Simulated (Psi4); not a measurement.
# HfF4 (SMILES F[Hf](F)(F)F) at r2SCAN/def2-SVP (core potential)

What is the vertical singlet–triplet gap of HfF4 at r2SCAN/def2-SVP (core potential)? 

The calculation is run with Psi4 1.11.

24 further runs of the same task are left out: 24 that didn't finish.

### Step 1. The molecule

HfF4: 5 atoms, total charge 0, spin state singlet. As SMILES, `F[Hf](F)(F)F`. The shape is that of a PBE0-D4/def2-TZVP optimisation.

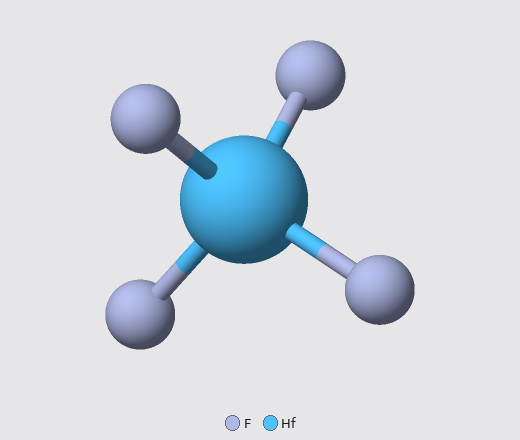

Viewed from a chosen angle; fluorine light blue, hafnium blue.

### Step 2. Energy and gradient at r2SCAN/def2-SVP (core potential)

job.json

```json
{
 "schema_name": "qcschema_input",
 "schema_version": 1,
 "molecule": {
  "schema_name": "qcschema_molecule",
  "schema_version": 2,
  "symbols": ["F", "Hf", "F", "F", "F"],
  "geometry": [-1.71719413, -0.21172492, 3.13964768, 0.0, 0.0, 0.0, 3.06679873, -1.84664037, 0.18848128, -2.0658108, -1.37511591, -2.58697837, 0.7162062, 3.43346229, -0.74113169],
  "molecular_charge": 0,
  "molecular_multiplicity": 1,
  "fix_symmetry": "c1",
  "fix_com": true,
  "fix_orientation": true
 },
 "driver": "gradient",
 "model": {
  "method": "r2scan",
  "basis": "def2-SVP"
 },
 "keywords": {
  "puream": true,
  "e_convergence": 1e-09,
  "d_convergence": 1e-08,
  "scf_type": "pk",
  "dft_radial_points": 99,
  "dft_spherical_points": 590
 }
}
```

Run with:

```sh
psi4 --qcschema job.json -n 1 --memory 2200MB
```

stdout:

```text
[...]
    !!!  WARNING: ECP capability is in beta. Please check occupations closely.  !!!
[...]
  Running in c1 symmetry.
[...]
  Nuclear repulsion =  203.528571473602000
[...]
  Multiplicity = 1
[...]
  Nalpha       = 24
  Nbeta        = 24
[...]
    Number of basis functions: 88
[...]
   @RKS iter   1:  -447.02546856937738   -8.48662e-01   9.99647e-03 ADIIS/DIIS
[...]
   @RKS iter  10:  -447.28105239570300   -1.29660e-10   8.59727e-09 DIIS
[...]
    Orbital Energies [Eh]
    ---------------------
    Doubly Occupied:
       1A    -24.496406     2A    -24.496338     3A    -24.496337
       4A    -24.496336     5A     -2.485452     6A     -1.364298
       7A     -1.364296     8A     -1.364296     9A     -1.108256
      10A     -1.078888    11A     -1.078887    12A     -1.078886
      13A     -0.432232    14A     -0.432231    15A     -0.432230
      16A     -0.425192    17A     -0.421109    18A     -0.421108
      19A     -0.386328    20A     -0.386326    21A     -0.386323
      22A     -0.385504    23A     -0.385501    24A     -0.385500
[...]
  @RKS Final Energy:  -447.28105239570300
   => Energetics <=
    Nuclear Repulsion Energy =            203.5285714736019997
    One-Electron Energy =               -1043.2564605736765770
    Two-Electron Energy =                 440.2422164914964355
    DFT Exchange-Correlation Energy =     -47.7953797871248938
    Empirical Dispersion Energy =           0.0000000000000000
    VV10 Nonlocal Energy =                  0.0000000000000000
    Total Energy =                       -447.2810523957030000
[...]
 Multipole Moments:
 ------------------------------------------------------------------------------------
     Multipole            Electronic (a.u.)      Nuclear  (a.u.)        Total (a.u.)
 ------------------------------------------------------------------------------------
 L = 1.  Multiply by 2.5417464519 to convert [e a0] to [Debye]
 Dipole X            :          0.0000079           -0.0000000            0.0000079
 Dipole Y            :          0.0002086           -0.0001702            0.0000384
 Dipole Z            :         -0.0001489            0.0001701            0.0000212
 Magnitude           :                                                    0.0000445
[...]
  -Total Gradient:
     Atom            X                  Y                   Z
    ------   -----------------  -----------------  -----------------
       1        0.002455369964     0.000550772691    -0.004372165611
       2       -0.000005685573     0.000017276589     0.000008471632
       3       -0.004488754453     0.002790485961    -0.000305152627
       4        0.002894057033     0.002139440382     0.003884879036
       5       -0.001098242485    -0.004702139640     0.000970073941
[...]
```

The result, in JSON:

```text
{
 "driver": "gradient",
 "model": {
  "method": "r2scan",
  "basis": "def2-SVP"
 },
 "success": true,
 "return_result": [0.0024553699640077475, 0.0005507726905075276, -0.004372165610853129, -5.685572548630246e-06, 1.7276588846582875e-05, 8.471632126251267e-06, -0.0044887544534550905, 0.002790485960697933, -0.0003051526268709401, 0.002894057032654579, 0.002139440381734581, 0.0038848790362414898, -0.00109824248527636, -0.004702139639875591, 0.0009700739411872966],
 "properties": {
  "calcinfo_nbasis": 88,
  "calcinfo_nmo": 88,
  "calcinfo_nalpha": 24,
  "calcinfo_nbeta": 24,
  "calcinfo_natom": 5,
  "nuclear_repulsion_energy": 203.528571473602,
  "return_energy": -447.281052395703,
  "return_gradient": [0.0024553699640077475, 0.0005507726905075276, -0.004372165610853129, -5.685572548630246e-06, 1.7276588846582875e-05, 8.471632126251267e-06, -0.0044887544534550905, 0.002790485960697933, -0.0003051526268709401, 0.002894057032654579, 0.002139440381734581, 0.0038848790362414898, -0.00109824248527636, -0.004702139639875591, 0.0009700739411872966],
  "scf_one_electron_energy": -1043.2564605736766,
  "scf_two_electron_energy": 440.24221649149644,
  "scf_xc_energy": -47.795379787124894,
  "scf_dipole_moment": [7.89902159836764e-06, 3.8364516719013864e-05, 2.1161245399303752e-05],
  "scf_total_energy": -447.281052395703,
  "scf_total_gradient": [0.0024553699640077475, 0.0005507726905075276, -0.004372165610853129, -5.685572548630246e-06, 1.7276588846582875e-05, 8.471632126251267e-06, -0.0044887544534550905, 0.002790485960697933, -0.0003051526268709401, 0.002894057032654579, 0.002139440381734581, 0.0038848790362414898, -0.00109824248527636, -0.004702139639875591, 0.0009700739411872966],
  "scf_iterations": 10
 }
}
```

Wall time 64 s (1 thread of Intel Xeon at 2.50GHz (Skylake/Cascade Lake), shared host); peak memory 0.95 GiB.

### Step 3. The triplet

calc.dat

```
memory 2200 mb

molecule system {
  0 3
  F     -0.908700    -0.112040     1.661430
  Hf     0.000000     0.000000     0.000000
  F      1.622880    -0.977200     0.099740
  F     -1.093180    -0.727680    -1.368970
  F      0.379000     1.816910    -0.392190
  symmetry c1
  no_reorient
  no_com
}

set {
  basis def2-SVP
  reference uks
  puream true
  e_convergence 1e-09
  d_convergence 1e-08
  scf_type pk
  dft_radial_points 99
  dft_spherical_points 590
  maxiter 100
}

gradient('r2scan')
```

Run with:

```sh
psi4 calc.dat calc.out -n 1
```

calc.out:

```text
[...]
    !!!  WARNING: ECP capability is in beta. Please check occupations closely.  !!!
[...]
  Running in c1 symmetry.
[...]
  Nuclear repulsion =  203.528571326276847
[...]
  Multiplicity = 3
[...]
  Nalpha       = 25
  Nbeta        = 23
[...]
    Number of basis functions: 88
[...]
   @UKS iter   1:  -446.67907005673607   -5.02263e-01   9.25371e-03 ADIIS/DIIS
[...]
   @UKS iter  41:  -446.95428659569291   -1.93268e-12   5.41336e-09 DIIS
[...]
   @S^2 Observed:                2.003227818E+00
[...]
    Orbital Energies [Eh]
    ---------------------
    Alpha Occupied:
       1A    -24.526857     2A    -24.526794     3A    -24.526783
       4A    -24.526778     5A     -2.434971     6A     -1.332248
       7A     -1.332245     8A     -1.324845     9A     -1.136555
      10A     -1.100144    11A     -1.100135    12A     -1.098888
      13A     -0.461707    14A     -0.457517    15A     -0.457510
      16A     -0.448706    17A     -0.441966    18A     -0.437786
      19A     -0.427697    20A     -0.416527    21A     -0.416524
      22A     -0.407574    23A     -0.407066    24A     -0.407059
      25A     -0.063162
    Alpha Virtual:
[...]
  @UKS Final Energy:  -446.95428659569291
   => Energetics <=
    Nuclear Repulsion Energy =            203.5285713262768468
    One-Electron Energy =               -1042.6939665175423215
    Two-Electron Energy =                 439.9518418343867552
    DFT Exchange-Correlation Energy =     -47.7407332388141654
    Empirical Dispersion Energy =           0.0000000000000000
    VV10 Nonlocal Energy =                  0.0000000000000000
    Total Energy =                       -446.9542865956929063
[...]
 Multipole Moments:
 ------------------------------------------------------------------------------------
     Multipole            Electronic (a.u.)      Nuclear  (a.u.)        Total (a.u.)
 ------------------------------------------------------------------------------------
 L = 1.  Multiply by 2.5417464519 to convert [e a0] to [Debye]
 Dipole X            :         -0.0000682           -0.0000000           -0.0000682
 Dipole Y            :          0.0004905           -0.0001701            0.0003204
 Dipole Z            :         -0.0001428            0.0001701            0.0000273
 Magnitude           :                                                    0.0003287
[...]
  -Total Gradient:
     Atom            X                  Y                   Z
    ------   -----------------  -----------------  -----------------
       1        0.027114979760     0.027592464532    -0.045391062147
       2       -0.000000467074    -0.000006453335    -0.000028188288
       3       -0.054161329573     0.013897577081    -0.021020218942
       4        0.048387400032     0.004495860036     0.034621553973
       5       -0.021573351911    -0.045265120070     0.031952975015
[...]
```

Run time: 4.3 min. Hardware: 1 thread of Intel Xeon at 2.50GHz (Skylake/Cascade Lake), shared host; peak memory 0.98 GiB.

### Step 4. Outcome

At r2SCAN/def2-SVP (core potential):

| quantity | value |
| --- | --- |
| singlet: total energy | -447.28105 Eh |
| singlet: dipole moment | 0.00 D |
| singlet: HOMO energy | -10.49 eV |
| singlet: LUMO energy | -1.28 eV |
| singlet: HOMO–LUMO gap | 9.21 eV |
| singlet: largest force on an atom | 0.272 eV/Å |
| triplet: total energy | -446.95429 Eh |
| triplet: dipole moment | 0.00 D |
| triplet: HOMO energy (highest over α and β) | -1.72 eV |
| triplet: ⟨S²⟩ | 2.003 |
| triplet: largest force on an atom | 3.072 eV/Å |
| vertical energy of the triplet above the singlet | 8.892 eV |

What this shows: At this shape the triplet lies 8.89 eV (205 kcal/mol) above the singlet. The largest force (singlet) is 0.27 eV/Å: the shape isn't a stationary point for this species at this level.
